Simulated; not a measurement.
Sc3Al: phonon calculation

Sc3Al (P4/mmm, 4 atoms in the cell), computed with DFT PBE, scalar-relativistic, plane waves, PAW.

The structure was made by a generator, so it may or may not be a known phase. The run did not end well.

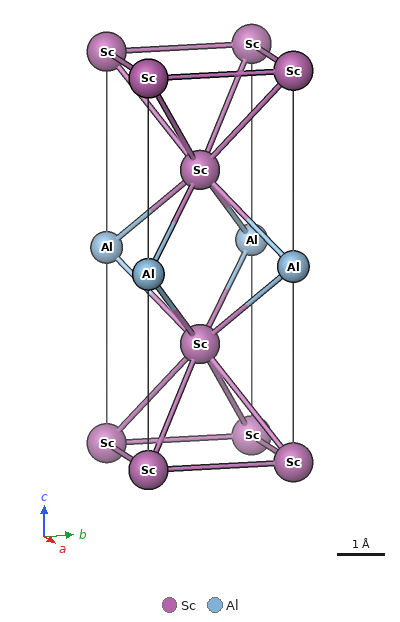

The input geometry (ball-and-stick view of the cell of the calculation, seen slightly off an axis).

Input:
```yaml
crystal:
  lattice:
    - [3.2317446546, 0.0, 0.0]
    - [0.0, 3.2317446546, 0.0]
    - [0.0, 0.0, 8.5384707264]
  atoms:
    - { symbol: Sc, position: [0.5, 0.5, 0.7223956925] }
    - { symbol: Sc, position: [0.5, 0.5, 0.2776043075] }
    - { symbol: Sc, position: [0.0, 0.0, 0.0] }
    - { symbol: Al, position: [0.0, 0.0, 0.5] }
basis:
  ecutwfc: 420
kpoints:
  mp_grid: { grid: [14, 14, 6] }
hamiltonian:
  xc: pbe
scf:
  occupations: { method: fermi_dirac, width: 0.15 }
output:
  eigenvalues: true
phonons:
  method: dfpt
  eigenvectors: true
```

Launched with:
```bash
dft run input.yaml --threads 1 --pin off --max-ram 2560MiB --backend cpu --events-out ev --progress --plain --runs-dir out
```

What the program printed:
```
band count auto-derived: 23 (N_el = 36.0; filled up to band 18; 22 by the electrons, moments and atoms)
zone centre: on kpoints.mp_grid the ground state, and the responses unless they are solved on pairs of k-points, stand on 256 of the mesh's 1176 k-points, reduced under 4 symmetry operations, with k and −k counted as one. Each operation leaves every solved displacement unchanged or reverses it
Engine: dft, x86_64-unknown-linux-gnu
Pseudopotentials: kind: paw
Pseudopotential: Sc, paw, valence charge 11, recommended cutoff 420 eV (normal), Sc.paw
Pseudopotential: Al, paw, valence charge 3, recommended cutoff 420 eV (normal), Al.paw
Functional definition: PBE
  parameter kappa = 0.804
  parameter beta = 0.06672455060314922
  exchange = pbe_x(kappa = kappa, mu = beta*pi^2/3)
  correlation = pbe_c(beta = beta)
Crystal: 4 atoms, lattice volume = 89.177 Å³
Basis set: ecut = 420 eV, 1749 PW (Γ), exchange–correlation on 48×48×120 points (8 copies of the dense FFT grid, shifted against one another)
Bands: 23, of which v1, the nominal top of the filled ones, is band 18 counted from 1 (17 counted from 0)
Symmetry: 16 space group operations
k-points: 256 of 1176 (irreducible under 4 space group operations, time reversal used)
Non-local potential: Sc, projectors of the file, l = 0: 3, l = 1: 2, l = 2: 3, l = 3: 1
Non-local potential: Al, projectors of the file, l = 0: 2, l = 1: 2, l = 2: 1
PAW form: soft (Blöchl's): semilocal exchange-correlation on the pseudo side does not see the compensation charge
PAW one-centre angular grid: Sc, 590 points (default); XC on 64 Gauss nodes
PAW one-centre angular grid: Al, 110 points (default); XC on 64 Gauss nodes
Initial density: superposition of atomic densities (neutral atoms: chi_scale 0, normalization atom), corrected by the library's trained network
Initial wavefunctions: pseudopotential atomic-orbital guess
Functional: x = pbe(κ = 0.804, μ = 0.2195149727645171), c = pbe(β = 0.06672455060314922)
SCF iter   1: F=—  HF=-6946.005559 eV  |F-HF|=—  |Δ(HF+E_count)|=         —  Δρ=5.65e-3  dr2=1.44e-1  ethr=1.77e-3  ⟨swp⟩=4.8  Hψ=52181  notcnv=0
automatic band count: the SCF goes on with 28 bands, as 23 were too few: they end inside the smearing window of the response
preconditioner: auto → Kerker (q_TF=auto, 2.345 Å⁻¹)  [metal: Δε(μ)=0.002 eV  Ē_g=3.885 eV  σ=0.150 eV  W_gap=0.00  n_scr=18 (ndim 8)  ℏωp=13.6 eV  f_vac=0.000  D(μ)=4.60/eV (n_scr^D=48)]
SCF iter   2: F=—  HF=-6945.998672 eV  |F-HF|=—  |Δ(HF+E_count)|=   6.89e-3  Δρ=2.81e-3  dr2=3.71e-2  ethr=3.99e-4  ⟨swp⟩=1.0  Hψ=9216  notcnv=0
SCF iter   3: F=—  HF=-6945.996224 eV  |F-HF|=—  |Δ(HF+E_count)|=   2.45e-3  Δρ=3.48e-4  dr2=2.09e-4  ethr=1.03e-4  ⟨swp⟩=1.2  Hψ=7221  notcnv=0
SCF iter   4: F=—  HF=-6945.996206 eV  |F-HF|=—  |Δ(HF+E_count)|=   1.78e-5  Δρ=7.95e-5  dr2=1.23e-5  ethr=5.82e-7  ⟨swp⟩=1.9  Hψ=7982  notcnv=0
SCF iter   5: F=—  HF=-6945.996206 eV  |F-HF|=—  |Δ(HF+E_count)|=   5.38e-7  Δρ=1.86e-5  dr2=2.88e-7  ethr=3.42e-8  ⟨swp⟩=1.6  Hψ=7947  notcnv=0
SCF iter   6: F=—  HF=-6945.996206 eV  |F-HF|=—  |Δ(HF+E_count)|=   3.80e-7  Δρ=4.41e-6  dr2=1.17e-8  ethr=8.01e-10  ⟨swp⟩=2.3  Hψ=11566  notcnv=0
SCF iter   7: F=—  HF=-6945.996206 eV  |F-HF|=—  |Δ(HF+E_count)|=   1.56e-9  Δρ=9.67e-7  dr2=1.23e-9  ethr=3.25e-11  ⟨swp⟩=2.0  Hψ=11143  notcnv=0
SCF iter   8: F=—  HF=-6945.996206 eV  |F-HF|=—  |Δ(HF+E_count)|=  4.55e-11  Δρ=2.06e-7  dr2=4.97e-11  ethr=3.41e-12  ⟨swp⟩=1.1  Hψ=7195  notcnv=0
SCF iter   9: F=-6945.996206 eV  HF=-6945.996206 eV  |F-HF|=0.00e0  |Δ(HF+E_count)|=  1.82e-12  Δρ=4.12e-8  dr2=5.71e-12  ethr=1.00e-12  ⟨swp⟩=4.7  Hψ=24086  notcnv=0
the search or the solves at the SCF's close seem to have found levels that the self-consistency loop had missed (the run counts 2). By its estimate they hold under 1e-12 electrons; where the run keeps them, the occupations were computed again with them
SCF 1 converged in 9 iterations: F = -6945.996206 eV  dr2 = 5.71e-12
  greatest PAW one-centre occupation: 0.998 electrons in one spin orbital (limit 2), on the Sc atom at site 2 (counted from 0), in its partial waves of l = 0
```

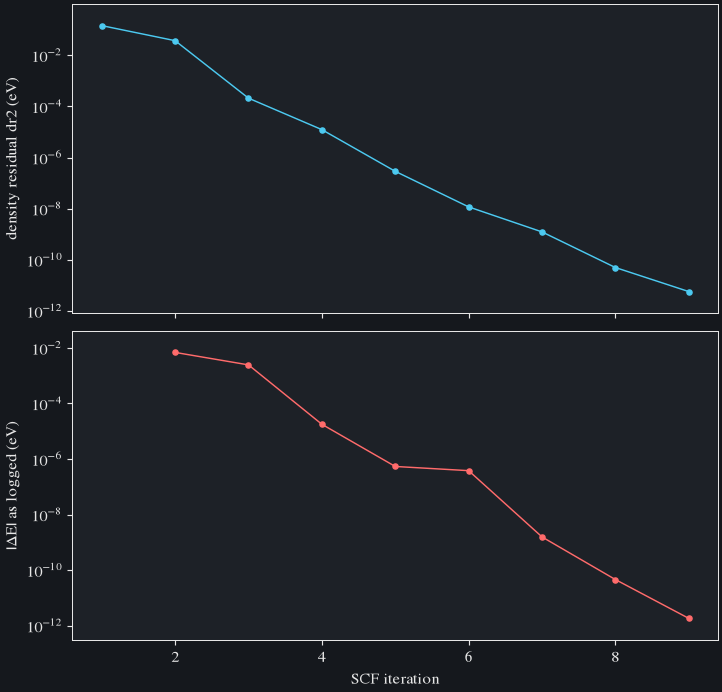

Convergence of the self-consistent field: density residual dr2 and size of the energy change against the SCF iteration. The run ended after 9 iterations.

```
DFPT response loops at Γ: preconditioner auto → Kerker (q_TF=auto, 2.345 Å⁻¹) (partly filled bands, converged f_vac=0.000); β = 1.00, the filter's whole step (`scf.mixing.beta` (0.50) is not read by the response loops under this deck's `scf.mixing.preconditioner`; to damp them name `kerker` or `kerker_dos`, under which they read `scf.mixing.beta`, and type it under 1.00, their step now; both keys bind the ground state too); Broyden in place of MSR1
the response loops of the zone centre start from zero, take more passes and end by a threshold: the memory limit or budget leaves too little room for the subspace of the ground state's own states beside the solves, or none could be made (phonons.method)
```

Outcome:

| quantity | value |
| --- | --- |
| outcome | stopped at the time limit |
| space group (tolerance 0.01 Å) | P4/mmm (123) |
| hardware | 1 thread of Intel Xeon @ 2.50GHz (Skylake/Cascade Lake), 128 GiB of memory available, shared host |
| wall time | 5.8 min |
| peak memory | 2 GiB |

The run was cut off by its time limit, so the output is incomplete. Results for this metal are sensitive to the k-point mesh.
